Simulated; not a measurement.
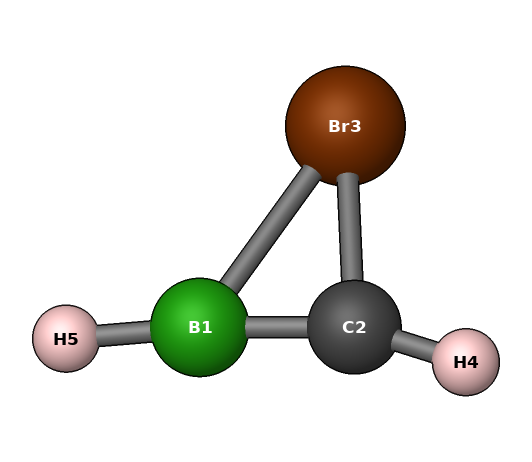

The questions are on Mulliken charges. The computed structure is the end point of a PBE-D4/def2-SVP optimisation. No frequency run is at hand to confirm it as a minimum. Method: RKS PBE-D4/def2-SVP.

Give the Mulliken charges atom by atom.

```csv
atom,value (e)
B1,−0.08
C2,−0.04
Br3,−0.05
H4,0.09
H5,0.08
```

Mulliken values depend strongly on the basis set and can even reverse the polarity of a bond.

The run behind this (5 atoms in its input) took 8.5 s on 2 threads of Arm Neoverse V1. The host was shared, and the program was a development build.
